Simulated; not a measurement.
# Single-point calculation, with input and output: CmBi (part 1 of 2)

The run: single-point calculation of CmBi (P1, 4 atoms in the cell). Method and program: DFT, PBE, plane waves, PAW, spin-polarised.

The structure is a deliberately distorted cell. Figures and captions count atoms from 1; the log counts them from 0 in places.

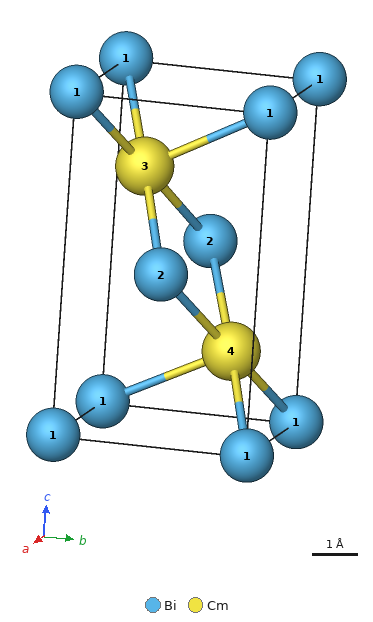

*The input geometry (ball-and-stick view of the cell of the calculation, set on other vectors, seen slightly off an axis; atoms are numbered from 1 in the order of the input).*

Near neighbours in the crystal (not all of them lie inside the picture): Bi has 6 Cm at 3.11 to 3.30 Å; Cm has 6 Bi at 3.11 to 3.30 Å.

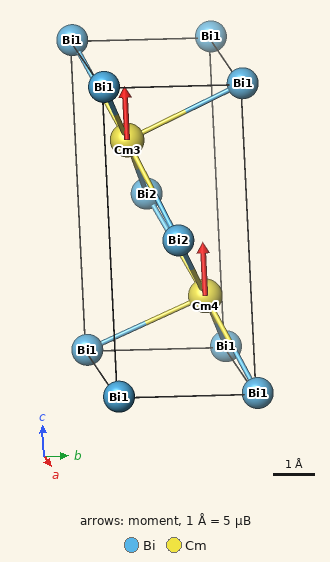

*Magnetic moments of the sites as red arrows (ball-and-stick view of the cell of the calculation, set on other vectors, seen slightly off an axis; atoms are numbered from 1 in the order of the input); small moments hardly show. The run is collinear, so the axis drawn is arbitrary.*

Site moments: Cm3 (6.75 μB); Cm4 (6.74 μB); Bi1, Bi2 (−0.07 μB). They are counted near the atoms and needn't add up to the moment of the cell.

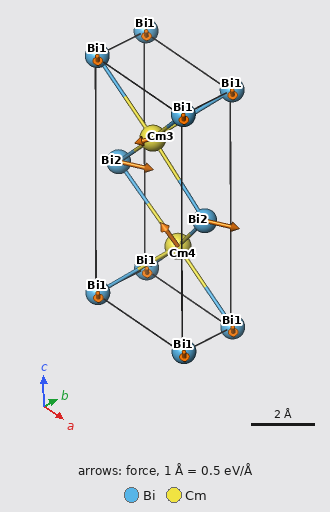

*Forces on the atoms as orange arrows (ball-and-stick view of the cell of the calculation, set on other vectors, seen slightly off an axis; atoms are numbered from 1 in the order of the input).*

The largest act on Bi2 (0.59 eV/Å); Cm4 (0.53 eV/Å); Cm3 (0.32 eV/Å); Bi1 (0.28 eV/Å). The geometry is not a stationary point of this energy.

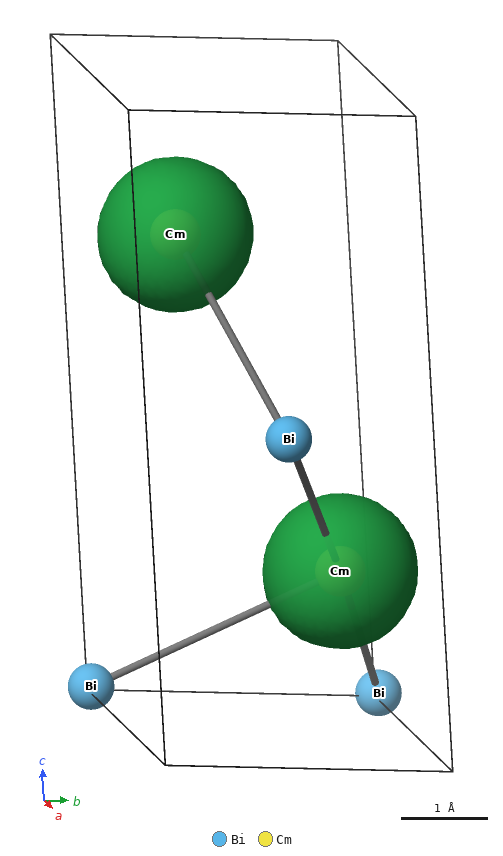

*Isosurfaces of the spin density (up minus down) at +0.4 (green) and −0.4 e/Å³ (red), seen slightly off an axis. Sticks mark near contacts. The outline is the cell set on symmetry axes.*

The cell of the calculation (4 atoms) carries 13.9 μB net. Only one sign reaches the isovalue. Core electrons are frozen (PAW), so the fields are smoothed inside the atomic spheres.

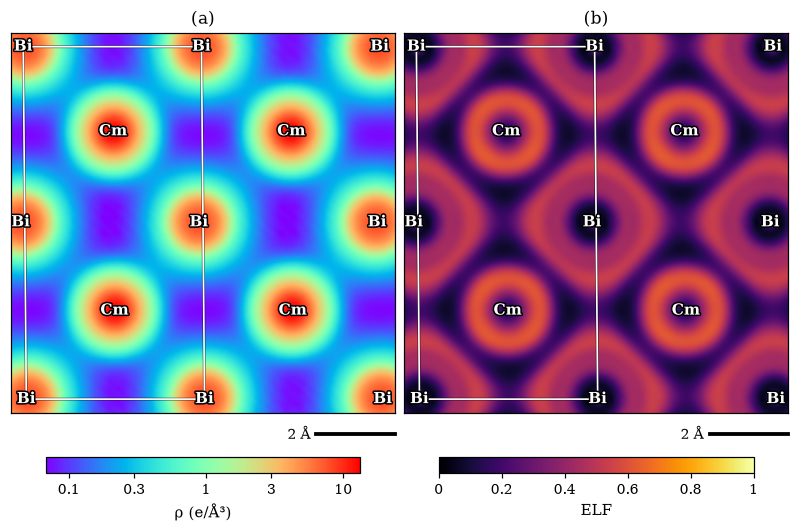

*(a) valence pseudo-density; (b) ELF on the (011) plane of the conventional cell.*

The plane passes through Bi and Cm nuclei. Cm–Bi (3.11 Å): ρ is about 0.26 e/Å³ halfway; the ELF is about 0.30 at the midpoint (no shared electron pair). Cm–Bi (3.17 Å): the density is about 0.23 e/Å³ at the midpoint; the ELF is about 0.30 at the midpoint; no localised pair between them. Cm–Bi (3.21 Å): ρ is about 0.22 e/Å³ halfway; the ELF is about 0.30 at the midpoint (no localised pair between them). Cm–Bi (3.27 Å): the density is about 0.2 e/Å³ at the midpoint; the ELF is about 0.30 at the midpoint; no localised pair between them. Away from the nuclei the density in this plane falls to 0.07 e/Å³ at its lowest. The strong features right at Cm lie inside the PAW spheres (semicore, d or f shells) and say nothing about bonding.

The input and output of the run follow.

### The input
```yaml
crystal:
  lattice:
    - [-3.18391, 6.379568, 3.071027]
    - [3.219224, -0.042397, 3.191135]
    - [3.200915, 3.210331, -0.024088]
  atoms:
    - { symbol: Bi, position: [0.993336, 0.008747, 0.996656] }
    - { symbol: Bi, position: [0.499445, 0.483621, 0.002097] }
    - { symbol: Cm, position: [0.243373, 0.759071, 0.492571], spin: 6.7 }
    - { symbol: Cm, position: [0.752278, 0.268315, 0.475275], spin: 6.7 }
kpoints:
  mp_grid: { grid: [3, 5, 5], shift: [0.5, 0.5, 0.5] }
magnetization:
  spin_polarized: true
scf:
  occupations: { method: fermi_dirac }
hamiltonian:
  pseudopotentials: { kind: paw }
  xc: pbe
basis:
  ecutwfc: "58.8 Ry"
output:
  forces: true
  stress: true
  eigenvalues: true
  write_density: true
  write_potential: true
  elf: true
  volumetric_format: npy
```

Command:
```bash
dft run input.yaml --threads 1 --pin off --max-ram 2560MiB --backend cpu --events-out ev --progress --plain --runs-dir out
```

### The program's output
```
Engine: dft, aarch64-unknown-linux-gnu
Pseudopotentials: kind: paw
Pseudopotential: Bi, paw, valence charge 15, recommended cutoff 420 eV (normal), Bi.paw
Pseudopotential: Cm, paw, valence charge 18, recommended cutoff 420 eV (normal), Cm.paw
Functional definition: PBE
  parameter kappa = 0.804
  parameter beta = 0.06672455060314922
  exchange = pbe_x(kappa = kappa, mu = beta*pi^2/3)
  correlation = pbe_c(beta = beta)
Crystal: 4 atoms, lattice volume = 130.429 Å³
Basis set: ecut = 800.0147556320471 eV, 6731 PW (Γ), exchange–correlation on 144×90×90 points (8 copies of the dense FFT grid, shifted against one another)
Bands: 48, of which v1, the nominal top of the filled ones, is band 33 counted from 1 (32 counted from 0)
Symmetry: 1 space group operations
Space group: P1 (ITA 1), of the structure as read, at distance tolerance 5.1e-5 Å
Magnetic group: BNS 1.1 (UNI 1), of the structure as read, at distance tolerance 5.1e-5 Å
k-points: 38 of 75 (time reversal used)
Non-local potential: Bi, projectors of the file, l = 0: 2, l = 1: 2, l = 2: 2, l = 3: 2
Non-local potential: Cm, projectors of the file, l = 0: 3, l = 1: 2, l = 2: 2, l = 3: 3
PAW form: soft (Blöchl's): semilocal exchange-correlation on the pseudo side does not see the compensation charge
PAW one-centre angular grid: Bi, 590 points (default); XC on 64 Gauss nodes
PAW one-centre angular grid: Cm, 590 points (default); XC on 64 Gauss nodes
Initial density: superposition of atomic densities (chi_scale 0.1, normalization cell)
Starting moments: Σ|m| = 13.4 μB on 2 of 4 sites
Initial wavefunctions: pseudopotential atomic-orbital guess
Functional: x = pbe(κ = 0.804, μ = 0.2195149727645171), c = pbe(β = 0.06672455060314922)
iter 1 solved again at ethr=1.33e-3 eV; its pass at ethr=3.10e-3 eV (dr2=8.78e-1 eV) is discarded
```

Cost: the run behind this (4 atoms in its input) took 4.1 min on one thread of Arm Neoverse V2, with a peak memory of 1.5 GiB. The host was shared, so the time is rough. The program was a development build.
